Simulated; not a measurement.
## Electronic structure of C3H7NO (SMILES CCNC=O) in real space

The calculation's input:

```
crystal:
  periodic: [false, false, false]
  atoms:
    - {symbol: C, position_ang: [-0.956890, 0.368180, 1.132683]}
    - {symbol: C, position_ang: [0.464102, 0.261105, 0.608422]}
    - {symbol: N, position_ang: [0.599268, -0.686024, -0.476738]}
    - {symbol: C, position_ang: [0.460278, -0.329783, -1.771050]}
    - {symbol: O, position_ang: [0.264160, 0.797066, -2.165351]}
    - {symbol: H, position_ang: [-1.009780, 1.094490, 1.947100]}
    - {symbol: H, position_ang: [-1.630021, 0.695120, 0.338345]}
    - {symbol: H, position_ang: [-1.313139, -0.592527, 1.513115]}
    - {symbol: H, position_ang: [1.151139, -0.032492, 1.406310]}
    - {symbol: H, position_ang: [0.795737, 1.227370, 0.225338]}
    - {symbol: H, position_ang: [0.694034, -1.664926, -0.267304]}
    - {symbol: H, position_ang: [0.558012, -1.192880, -2.456971]}
basis:
  gaussian: {orbitals: def2-TZVPP}
hamiltonian: {xc: pbe0, dispersion: d4}
output: {orbitals: {seedname: orbitals}}
```

Run with:

```sh
dft run in.yaml --threads 4 --pin off --events-out ev --progress --plain --max-ram 10444MiB
```

Geometry: PBE0-D4/def2-TZVP.

These are results of an electronic-structure code, RKS PBE0-D4/def2-TZVPP, not measurements.

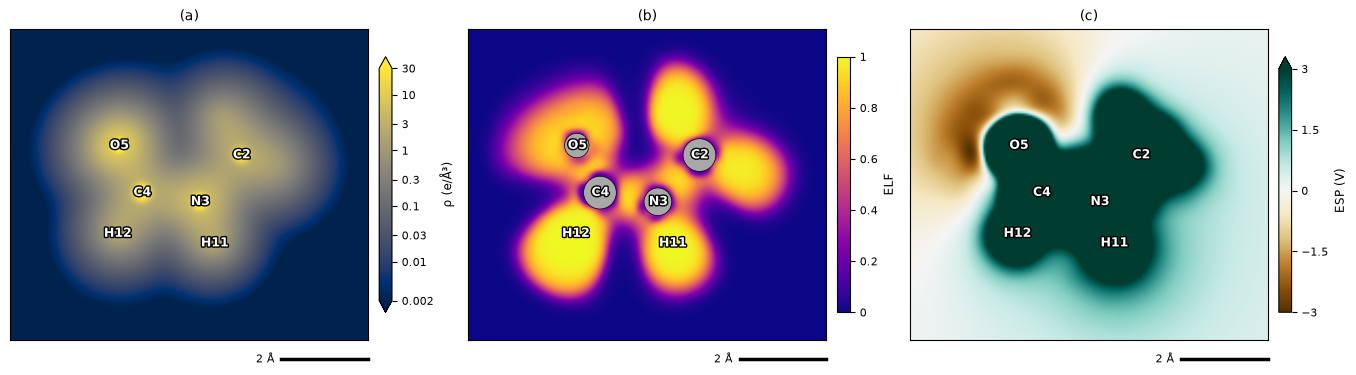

Figure 1. (a) electron density; (b) electron localisation function; (c) electrostatic potential on the plane of atoms C4, N3 and H11. Grey discs cover the atomic cores in the ELF map.

Question: Describe what can be read from this map.

Answer: The section cuts through C, N, O and H sites. C–O (1.21 Å): the density is about 3.4 e/Å³ at the midpoint; the ELF peaks at about 0.85 between the atoms; a short, multiple covalent bond. C–N (1.35 Å): the density is about 2.4 e/Å³ at the midpoint; the ELF peaks at about 0.90 between the atoms, as expected for a covalent bond. N–H (1.01 Å): ρ at the midpoint is about 3 e/Å³; the ELF climbs to about 1 towards the hydrogen, as it does in any bond to H; a covalent bond by its length. C–N (1.45 Å): ρ at the midpoint is about 1.9 e/Å³; the ELF peaks at about 0.95 between the atoms, as expected for a covalent bond. C–H (1.11 Å): ρ is about 2 e/Å³ halfway; the ELF climbs to about 1 towards the hydrogen; an ordinary covalent bond to hydrogen. The ELF also peaks beside O5, away from the bonds: lone-pair regions. In this plane, outside the dense part of the molecule, the potential is most negative (−2.9 V) near O5.

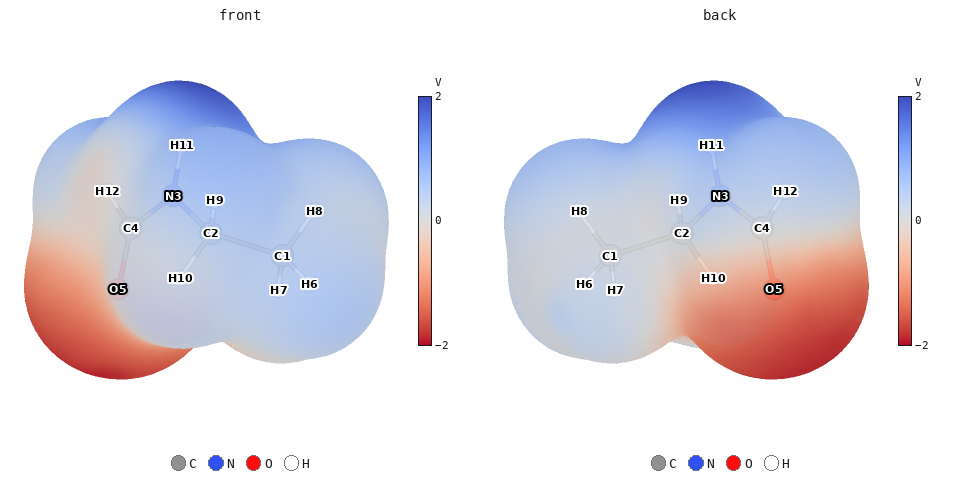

Figure 2. The electrostatic potential painted on the density surface at 0.001 e/bohr³, seen from the front and from behind; red is negative and blue positive.

Question: Which sites attract a positive test charge, and which a negative one?

Answer: A positive charge is drawn to the negative regions and a negative charge to the positive ones. The most negative region (about −1.9 V, or −44 kcal/mol for a unit charge) lies over O5, the most positive (about +1.9 V, or +44 kcal/mol for a unit charge) over H11. O5 is a likely acceptor of a hydrogen bond.

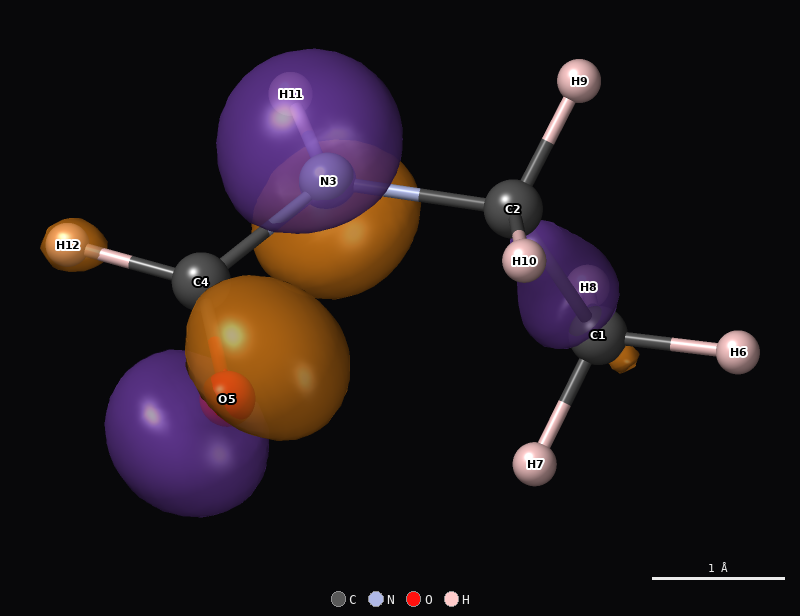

Figure 3. The HOMO−1 at ±0.2 Å⁻³ᐟ² (orange and purple are the two phases), seen at a tilt.

Question: Describe this orbital and give its energy.

Answer: It lies mainly on O5 (about 40 %), N3 (about 35 %) and C4 (about 10 %); largely a combination of lone pairs on O5 and N3. Its energy is −7.55 eV.

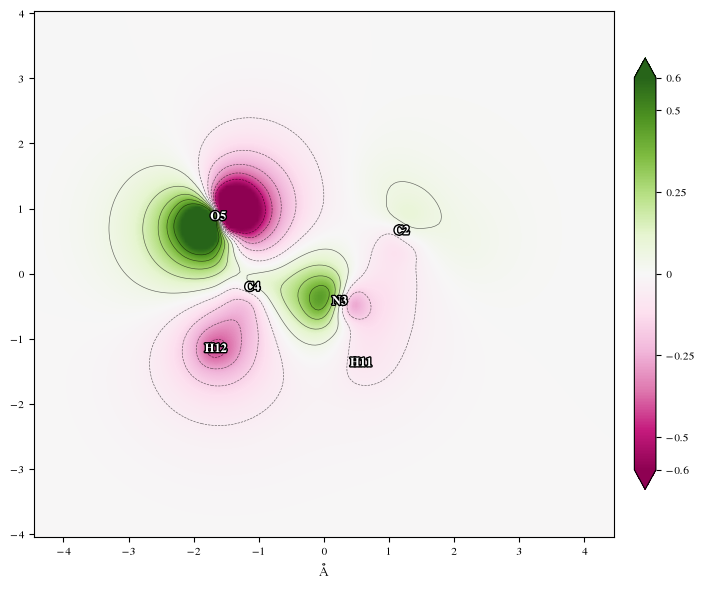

Figure 4. The HOMO on the plane of atoms C2, N3 and C4 (values in Å⁻³ᐟ²; the overall sign is arbitrary).

Question: What is the character of this orbital?

Answer: Its weight (Hirshfeld) is mainly on O5 (about 60 %), N3 (about 15 %), C4 (about 10 %) and H12 (about 5 %). Its energy is −7.40 eV.

Cost: the PBE0-D4/def2-TZVPP single point behind this (12 atoms in its input) needed 1.8 s (wall time) on 4 threads of Arm Neoverse V2. The host was shared with other jobs. The program was a development build.
